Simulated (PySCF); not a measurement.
# Geometry relaxation of C₂H₃F₂ (charge +1) (part 2 of 2)

Continued. System: C₂H₃F₂, charge +1. Method: HF/3-21G, RHF (PySCF 2.14.0). The atoms were displaced at random from an optimised geometry. The geometry is that of the parent species in another charge or spin state.

Geometry of the input (Å):
```
C  -0.4613  0.7454  -0.0184
C  0.3416  -0.4828  -0.0044
F  0.4677  -0.9576  1.2495
F  -0.2325  -1.4494  -0.7207
H  -1.0494  0.9841  -0.9148
H  -0.3697  1.4460  0.7787
H  1.3528  -0.3576  -0.4294
```

Figures and captions count atoms from 1; PySCF's output counts them from 0.

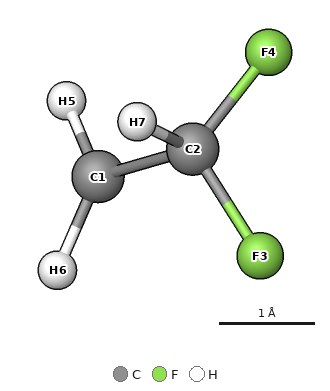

Fig. 1: The geometry at step 5 of the log (ball-and-stick view, seen at a tilt; atoms are numbered from 1 in the order of the input).

## Output, continued
```
--------------- SecondOrderRHF_Scanner gradients ---------------
         x                y                z
0 C     0.0000030724    -0.0001206237     0.0000870030
1 C    -0.0001915800    -0.0000211984    -0.0000682249
2 F     0.0000145502     0.0000674611     0.0000281852
3 F     0.0000373618    -0.0000158152    -0.0001177830
4 H    -0.0000028129    -0.0000516366     0.0000416737
5 H     0.0001117817     0.0000814762    -0.0000528886
6 H     0.0000276269     0.0000603365     0.0000820346
----------------------------------------------
cycle 6: E = -274.453120278  dE = -4.70482e-06  norm(grad) = 0.000349981
Step    5 : Displace = 1.928e-03/3.109e-03 (rms/max) Trust = 2.000e-01 (+) Grad = 1.323e-04/2.045e-04 (rms/max) E (change) = -274.4531202779 (-4.705e-06) Quality = 1.044
Hessian Eigenvalues: 1.72960e-02 3.28880e-02 5.00000e-02 ... 3.89479e-01 5.36983e-01 5.98636e-01

Geometry optimization cycle 7
Cartesian coordinates (Angstrom)
 Atom        New coordinates             dX        dY        dZ
   C  -0.439742   0.738181  -0.037287   -0.000011  0.000370 -0.000231
   C   0.349777  -0.532974  -0.000385    0.000487  0.000019  0.000021
   F   0.480590  -0.934724   1.285740    0.001068  0.000337  0.000002
   F  -0.275277  -1.466592  -0.754558   -0.000758 -0.000018  0.001095
   H  -1.021495   0.978918  -0.912150    0.001187  0.001127 -0.000836
   H  -0.366079   1.432983   0.783436   -0.002205 -0.000822  0.000983
   H   1.321481  -0.287706  -0.424216    0.000232 -0.001013 -0.001033
converged SCF energy = -274.453121593735
--------------- SecondOrderRHF_Scanner gradients ---------------
         x                y                z
0 C    -0.0000682266     0.0000561091    -0.0000367364
1 C    -0.0001391522    -0.0001072380     0.0000020094
2 F     0.0000241297    -0.0000141174     0.0000315503
3 F     0.0000820260     0.0000287391    -0.0000460003
4 H    -0.0000357307    -0.0000210451     0.0000501175
5 H     0.0000805802     0.0000445984    -0.0000303401
6 H     0.0000563736     0.0000129540     0.0000293997
----------------------------------------------
cycle 7: E = -274.453121594  dE = -1.31585e-06  norm(grad) = 0.000263271
Step    6 : Displace = 1.487e-03/2.565e-03 (rms/max) Trust = 2.828e-01 (+) Grad = 9.951e-05/1.757e-04 (rms/max) E (change) = -274.4531215937 (-1.316e-06) Quality = 1.583
Hessian Eigenvalues: 5.82049e-03 3.32787e-02 5.00000e-02 ... 4.38850e-01 5.41075e-01 6.34201e-01

Geometry optimization cycle 8
Cartesian coordinates (Angstrom)
 Atom        New coordinates             dX        dY        dZ
   C  -0.439701   0.738461  -0.037430    0.000042  0.000280 -0.000143
   C   0.350765  -0.532860  -0.000523    0.000988  0.000114 -0.000138
   F   0.483069  -0.933315   1.285706    0.002478  0.001410 -0.000034
   F  -0.277634  -1.466551  -0.752067   -0.002357  0.000040  0.002491
   H  -1.017749   0.981029  -0.914284    0.003746  0.002111 -0.002134
   H  -0.371125   1.430701   0.785888   -0.005047 -0.002282  0.002452
   H   1.321629  -0.289378  -0.426710    0.000148 -0.001673 -0.002494
converged SCF energy = -274.453123128074
--------------- SecondOrderRHF_Scanner gradients ---------------
         x                y                z
0 C    -0.0001781850     0.0001373781    -0.0000424176
1 C     0.0001299320    -0.0002014373     0.0000041602
2 F    -0.0000287701    -0.0000244144    -0.0000067858
3 F     0.0000382753     0.0000828962     0.0000501693
4 H    -0.0000367512     0.0000206569     0.0000077571
5 H     0.0000473086    -0.0000001889    -0.0000127463
6 H     0.0000281904    -0.0000148908    -0.0000001369
----------------------------------------------
cycle 8: E = -274.453123128  dE = -1.53434e-06  norm(grad) = 0.000357039
Step    7 : Displace = 3.581e-03/6.111e-03 (rms/max) Trust = 3.000e-01 (+) Grad = 1.349e-04/2.397e-04 (rms/max) E (change) = -274.4531231281 (-1.534e-06) Quality = 1.199
Hessian Eigenvalues: 4.13437e-03 3.31960e-02 5.00000e-02 ... 4.42446e-01 5.40468e-01 6.36870e-01

Geometry optimization cycle 9
Cartesian coordinates (Angstrom)
 Atom        New coordinates             dX        dY        dZ
   C  -0.439466   0.738552  -0.037396    0.000235  0.000092  0.000034
   C   0.350824  -0.532704  -0.000551    0.000058  0.000156 -0.000028
   F   0.484285  -0.932727   1.285708    0.001217  0.000588  0.000001
   F  -0.278628  -1.466623  -0.751202   -0.000994 -0.000071  0.000865
   H  -1.015839   0.981624  -0.915186    0.001909  0.000595 -0.000901
   H  -0.373250   1.429832   0.786930   -0.002124 -0.000869  0.001042
   H   1.321329  -0.289869  -0.427723   -0.000301 -0.000491 -0.001013
converged SCF energy = -274.453123481143
--------------- SecondOrderRHF_Scanner gradients ---------------
         x                y                z
0 C    -0.0000642191     0.0001521571    -0.0000292265
1 C     0.0001072467    -0.0000859256    -0.0000470627
2 F    -0.0000094348    -0.0000206317     0.0000288078
3 F     0.0000134828     0.0000151444     0.0000125296
4 H    -0.0000325971    -0.0000104329     0.0000137560
5 H    -0.0000026074    -0.0000114752     0.0000046959
6 H    -0.0000118712    -0.0000388360     0.0000164999
----------------------------------------------
cycle 9: E = -274.453123481  dE = -3.53069e-07  norm(grad) = 0.000233635
Step    8 : Displace = 1.520e-03/2.543e-03 (rms/max) Trust = 3.000e-01 (=) Grad = 8.831e-05/1.677e-04 (rms/max) E (change) = -274.4531234811 (-3.531e-07) Quality = 1.315
Hessian Eigenvalues: 3.30992e-03 3.85688e-02 5.00000e-02 ... 4.20557e-01 5.41575e-01 6.15261e-01

Geometry optimization cycle 10
Cartesian coordinates (Angstrom)
 Atom        New coordinates             dX        dY        dZ
   C  -0.439436   0.738338  -0.037290    0.000030 -0.000214  0.000106
   C   0.350678  -0.532626  -0.000463   -0.000146  0.000077  0.000088
   F   0.485078  -0.932451   1.285737    0.000793  0.000275  0.000029
   F  -0.279266  -1.466724  -0.750622   -0.000639 -0.000101  0.000580
   H  -1.014361   0.982012  -0.915855    0.001478  0.000388 -0.000670
   H  -0.374310   1.429227   0.787457   -0.001060 -0.000605  0.000527
   H   1.320873  -0.289690  -0.428383   -0.000456  0.000180 -0.000660
converged SCF energy = -274.453123643075
--------------- SecondOrderRHF_Scanner gradients ---------------
         x                y                z
0 C    -0.0000275132     0.0000179924     0.0000114398
1 C     0.0000962113     0.0000090841    -0.0000624974
2 F    -0.0000181836    -0.0000024882     0.0000404176
3 F    -0.0000210094     0.0000044993    -0.0000004197
4 H    -0.0000062708    -0.0000052916    -0.0000005866
5 H    -0.0000016297    -0.0000040417     0.0000011159
6 H    -0.0000216045    -0.0000197542     0.0000105304
----------------------------------------------
cycle 10: E = -274.453123643  dE = -1.61932e-07  norm(grad) = 0.000133958
Step    9 : Displace = 9.841e-04/1.678e-03 (rms/max) Trust = 3.000e-01 (=) Grad = 5.063e-05/1.151e-04 (rms/max) E (change) = -274.4531236431 (-1.619e-07) Quality = 1.216
Hessian Eigenvalues: 3.30992e-03 3.85688e-02 5.00000e-02 ... 4.20557e-01 5.41575e-01 6.15261e-01
Converged! =D

converged: True
C          -0.43943598        0.73833793       -0.03728976
C           0.35067770       -0.53262628       -0.00046349
F           0.48507812       -0.93245146        1.28573665
F          -0.27926641       -1.46672352       -0.75062221
H          -1.01436126        0.98201227       -0.91585507
H          -0.37430991        1.42922675        0.78745697
H           1.32087274       -0.28968969       -0.42838309
converged SCF energy = -274.453123643074
total energy: -274.45312364 hartree
frequencies (1/cm) [ 270.6  397.5  403.9  528.6  817.4 1017.5 1196.  1294.  1344.  1493.2
 1515.4 1561.4 3154.9 3265.8 3396.8]
temperature 298.1500 [K]
pressure 101325.00 [Pa]
Rotational constants [GHz] 10.04870 9.42242 5.29191
Symmetry number 1
Zero-point energy (ZPE) 0.04934 [Eh]   129538.609 [J/mol]
                           tot       elec      trans        rot        vib
Entropy [J/mol/K]       279.999      0.000    160.816    100.318     18.865
Cv [J/mol/K]             56.436      0.000     12.472     12.472     31.493
Cp [J/mol/K]             64.751      0.000     20.786     12.472     31.493
Internal energy [J/mol]                      3718.434   3718.434 133315.955
Internal energy [Eh]   -274.39951  -274.45312
Enthalpy [J/mol]                             6197.391   3718.434 133315.955
Enthalpy [Eh]          -274.39857
Gibbs free energy [J/mol]                  -41749.809 -26191.337 127691.297
Gibbs free energy [Eh] -274.43037
```

## Trajectory as extended XYZ (Å, eV, eV/Å), 10 frames, from step=0 to step=9
```
7
Properties=species:S:1:pos:R:3:forces:R:3 step=0 energy=-7468.06693
C    -0.4613    0.7454   -0.0184    0.0290   0.5817  -1.3684
C     0.3416   -0.4828   -0.0044    1.5243  -1.5091   0.1803
F     0.4677   -0.9576    1.2495    0.1134   0.4582   1.1213
F    -0.2325   -1.4494   -0.7207   -1.1595  -0.6378  -1.2943
H    -1.0494    0.9841   -0.9148    0.2172  -0.1881   0.6898
H    -0.3697    1.4460    0.7787   -0.1301   0.2510   0.4511
H     1.3528   -0.3576   -0.4294   -0.5944   1.0441   0.2202
7
Properties=species:S:1:pos:R:3:forces:R:3 step=1 energy=-7468.21038
C    -0.4124    0.7268   -0.0522   -0.7872   0.1613   0.3990
C     0.3478   -0.5433   -0.0029   -0.1072   0.2710  -0.0258
F     0.4694   -0.9070    1.3053   -0.0397  -0.2303  -0.5162
F    -0.2884   -1.4662   -0.7766    0.4054   0.1383   0.4762
H    -1.0306    0.9715   -0.8987    0.1636   0.0199  -0.1835
H    -0.3511    1.4083    0.7817    0.1781   0.0584  -0.0899
H     1.3144   -0.2620   -0.4160    0.1870  -0.4187  -0.0598
7
Properties=species:S:1:pos:R:3:forces:R:3 step=2 energy=-7468.24789
C    -0.4412    0.7359   -0.0331    0.0226   0.0999  -0.0771
C     0.3446   -0.5297   -0.0017    0.1129  -0.2496   0.1450
F     0.4792   -0.9356    1.2873   -0.0481   0.0162  -0.1500
F    -0.2732   -1.4663   -0.7632    0.0340   0.1126   0.1086
H    -1.0226    0.9703   -0.9088   -0.0508   0.0310  -0.0062
H    -0.3583    1.4399    0.7798   -0.0207  -0.0509  -0.0002
H     1.3208   -0.2863   -0.4197   -0.0499   0.0408  -0.0202
7
Properties=species:S:1:pos:R:3:forces:R:3 step=3 energy=-7468.24904
C    -0.4395    0.7362   -0.0409   -0.0383   0.1009   0.0796
C     0.3491   -0.5310    0.0002    0.0538  -0.1278  -0.0236
F     0.4768   -0.9367    1.2867   -0.0105   0.0636  -0.0381
F    -0.2706   -1.4672   -0.7548   -0.0201  -0.0177  -0.0245
H    -1.0302    0.9831   -0.9085    0.0349  -0.0495  -0.0172
H    -0.3594    1.4310    0.7789   -0.0030   0.0119   0.0107
H     1.3231   -0.2874   -0.4211   -0.0169   0.0185   0.0130
7
Properties=species:S:1:pos:R:3:forces:R:3 step=4 energy=-7468.24973
C    -0.4381    0.7380   -0.0369   -0.0478   0.0070  -0.0205
C     0.3495   -0.5323   -0.0006    0.0170   0.0017   0.0115
F     0.4771   -0.9360    1.2849    0.0210  -0.0002   0.0242
F    -0.2745   -1.4656   -0.7551   -0.0098  -0.0105  -0.0255
H    -1.0236    0.9749   -0.9107    0.0116   0.0147   0.0074
H    -0.3626    1.4343    0.7822    0.0014   0.0039   0.0024
H     1.3214   -0.2851   -0.4232    0.0065  -0.0166   0.0005
7
Properties=species:S:1:pos:R:3:forces:R:3 step=5 energy=-7468.24986
C    -0.4397    0.7378   -0.0371   -0.0002   0.0062  -0.0045
C     0.3493   -0.5330   -0.0004    0.0099   0.0011   0.0035
F     0.4795   -0.9351    1.2857   -0.0007  -0.0035  -0.0014
F    -0.2745   -1.4666   -0.7557   -0.0019   0.0008   0.0061
H    -1.0227    0.9778   -0.9113    0.0001   0.0027  -0.0021
H    -0.3639    1.4338    0.7825   -0.0057  -0.0042   0.0027
H     1.3212   -0.2867   -0.4232   -0.0014  -0.0031  -0.0042
7
Properties=species:S:1:pos:R:3:forces:R:3 step=6 energy=-7468.24990
C    -0.4397    0.7382   -0.0373    0.0035  -0.0029   0.0019
C     0.3498   -0.5330   -0.0004    0.0072   0.0055  -0.0001
F     0.4806   -0.9347    1.2857   -0.0012   0.0007  -0.0016
F    -0.2753   -1.4666   -0.7546   -0.0042  -0.0015   0.0024
H    -1.0215    0.9789   -0.9122    0.0018   0.0011  -0.0026
H    -0.3661    1.4330    0.7834   -0.0041  -0.0023   0.0016
H     1.3215   -0.2877   -0.4242   -0.0029  -0.0007  -0.0015
7
Properties=species:S:1:pos:R:3:forces:R:3 step=7 energy=-7468.24994
C    -0.4397    0.7385   -0.0374    0.0092  -0.0071   0.0022
C     0.3508   -0.5329   -0.0005   -0.0067   0.0104  -0.0002
F     0.4831   -0.9333    1.2857    0.0015   0.0013   0.0003
F    -0.2776   -1.4666   -0.7521   -0.0020  -0.0043  -0.0026
H    -1.0177    0.9810   -0.9143    0.0019  -0.0011  -0.0004
H    -0.3711    1.4307    0.7859   -0.0024   0.0000   0.0007
H     1.3216   -0.2894   -0.4267   -0.0014   0.0008   0.0000
7
Properties=species:S:1:pos:R:3:forces:R:3 step=8 energy=-7468.24995
C    -0.4395    0.7386   -0.0374    0.0033  -0.0078   0.0015
C     0.3508   -0.5327   -0.0006   -0.0055   0.0044   0.0024
F     0.4843   -0.9327    1.2857    0.0005   0.0011  -0.0015
F    -0.2786   -1.4666   -0.7512   -0.0007  -0.0008  -0.0006
H    -1.0158    0.9816   -0.9152    0.0017   0.0005  -0.0007
H    -0.3733    1.4298    0.7869    0.0001   0.0006  -0.0002
H     1.3213   -0.2899   -0.4277    0.0006   0.0020  -0.0008
7
Properties=species:S:1:pos:R:3:forces:R:3 step=9 energy=-7468.24995
C    -0.4394    0.7383   -0.0373    0.0014  -0.0009  -0.0006
C     0.3507   -0.5326   -0.0005   -0.0049  -0.0005   0.0032
F     0.4851   -0.9325    1.2857    0.0009   0.0001  -0.0021
F    -0.2793   -1.4667   -0.7506    0.0011  -0.0002   0.0000
H    -1.0144    0.9820   -0.9159    0.0003   0.0003   0.0000
H    -0.3743    1.4292    0.7875    0.0001   0.0002  -0.0001
H     1.3209   -0.2897   -0.4284    0.0011   0.0010  -0.0005
```

## Key numbers

| quantity | value |
| --- | --- |
| outcome | converged |
| total energy | −274.453124 hartree |
| basis functions | 42 |
| HOMO | −21.39 eV |
| LUMO | −8.06 eV |
| zero-point energy | 0.049339 hartree |
| wavenumbers, lowest and highest | 271 and 3397 cm⁻¹ |
| hardware | 1 thread of Intel Xeon (Sapphire Rapids), 32 GiB of memory available, shared host |
| wall time | 6.9 s |
| peak memory | 0.14 GiB |

## Remarks

Also noted for this run: dipole of an ion depends on the origin.
